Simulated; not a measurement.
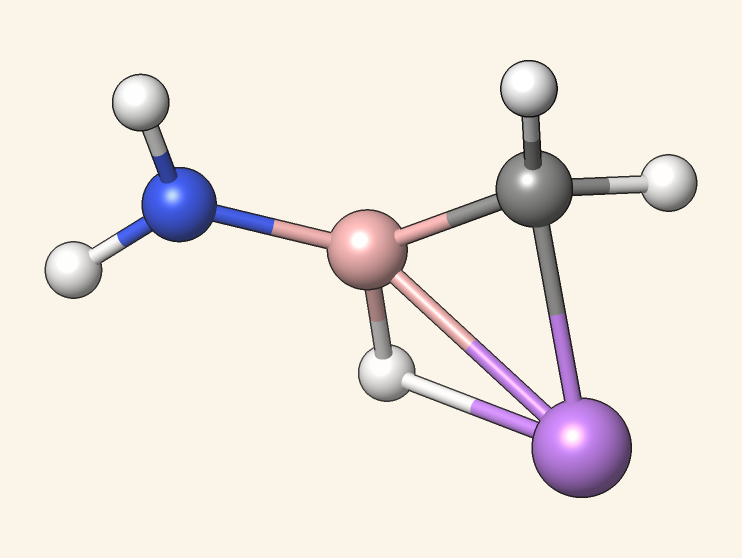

Rendered structure (ball-and-stick style). Every bond is drawn as one stick, whatever its order. Colours: lithium purple, boron pink, carbon grey, nitrogen blue, hydrogen white.

The geometry was computed by an optimisation with PBE0-D4/def2-TZVP. No frequency run is at hand to confirm it as a minimum.

> Count the atoms of each element.

CH5BLiN, 9 atoms: 1 carbon, 5 hydrogen, 1 boron, 1 lithium and 1 nitrogen.

> How many sets of symmetry-equivalent atoms are there?

9: 1 Li, 1 B, 1 C, 1 N, 1 H, 1 H, 1 H, 1 H, 1 H.

> Give the symmetry (Schoenflies symbol).

C1.

> Count the bonded pairs by element.

2 N–H, 2 C–H, 1 B–Li, 1 C–B, 1 Li–H, 1 B–H, 1 C–Li, 1 B–N. Sticks follow a distance rule.

The parts below concern this one geometry. Atoms keep their numbers from picture to picture.

## Shape

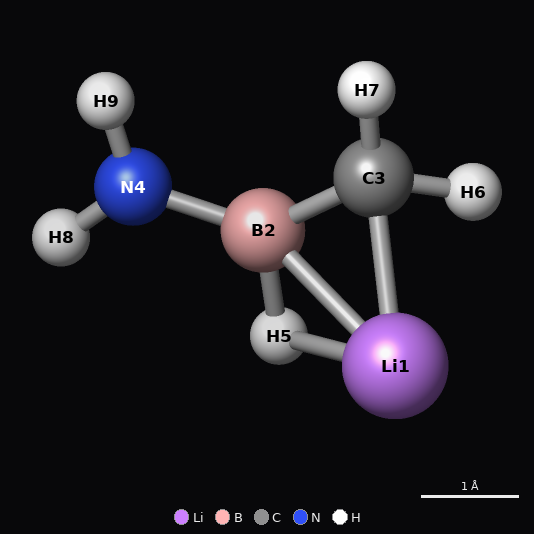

Numbered structure. No frequency run is at hand to confirm it as a minimum.

> Describe the coordination of atom 4.

N4 has 3 neighbours (B2 at 1.42, H8 at 1.00, H9 at 1.00 Å); the arrangement is trigonal planar.

> How are the neighbours of atom 1 arranged?

Li1 has 3 neighbours (B2 at 2.13, C3 at 1.96, H5 at 1.89 Å); the arrangement is trigonal pyramidal.

> What is the dihedral angle C3–Li1–H5–B2?

20° in size, that is syn (eclipsed).

## Electronic properties

No frequency run is at hand to confirm it as a minimum. Properties computed with RKS PBE0-D4/def2-TZVPP.

Predict the main results.

- HOMO energy (Kohn–Sham orbital): −4.80 eV
- LUMO energy (Kohn–Sham orbital): −0.94 eV
- HOMO–LUMO gap: 3.86 eV
- dispersion correction: −10.2 kJ/mol

## Dipole moment

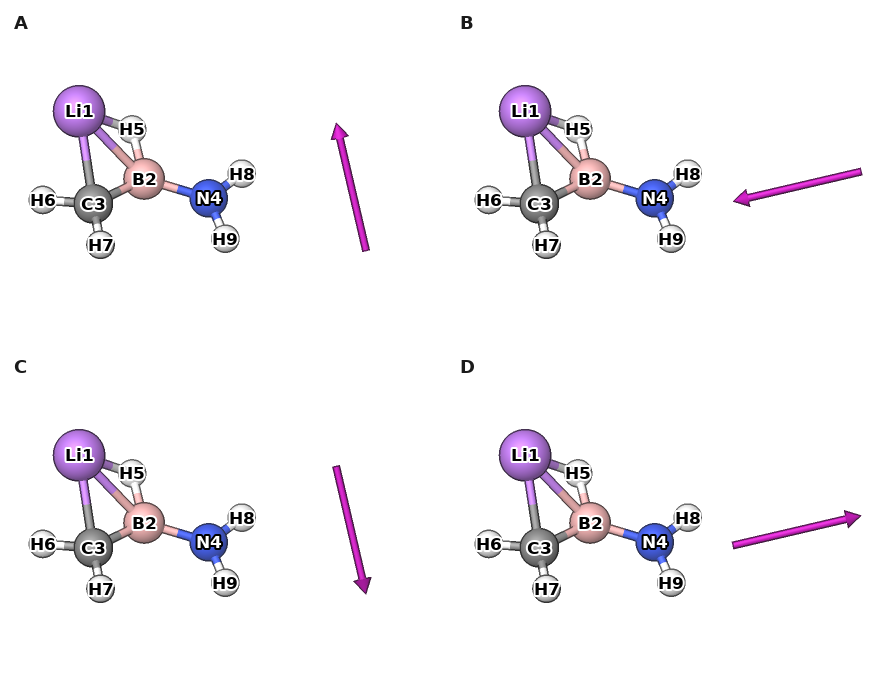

The same molecule four times, each with an arrow. No frequency run is at hand to confirm it as a minimum. Properties computed with RKS PBE0-D4/def2-TZVP.

> Which arrow points along the dipole moment, from the negative to the positive end?

A. The dipole moment is 4.36 D; it points from the side of H9 to the side of Li1 (the outermost atoms at the two ends).

## Charges

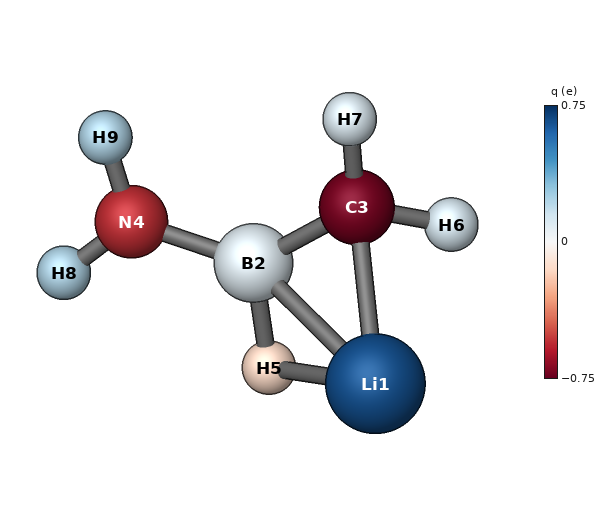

Atoms are coloured by their Mulliken charges. No frequency run is at hand to confirm it as a minimum. Method: RKS PBE0-D4/def2-TZVP.

> Which atom carries the highest charge (most positive or least negative)?

Li1 (0.65 e).

> And the lowest?

C3 (−0.71 e).

List the Mulliken charges.

```csv
atom,value (e)
Li1,0.65
B2,0.08
C3,−0.71
N4,−0.55
H5,−0.15
H6,0.12
H7,0.10
H8,0.22
H9,0.22
```

Mulliken values depend strongly on the basis set and can even reverse the polarity of a bond.

Wall time of the runs with 9 atoms in the input: PBE0-D4/def2-TZVPP, 6 s; PBE0-D4/def2-TZVP, 40 s. They ran on 2 threads of Intel Xeon at 2.5 GHz. Launch command: `dft run in.yaml --threads 2 --pin off --events-out ev --progress --plain --max-ram 4352MiB`. This isn't a like-for-like benchmark. The hosts were shared, and the program was a development build.
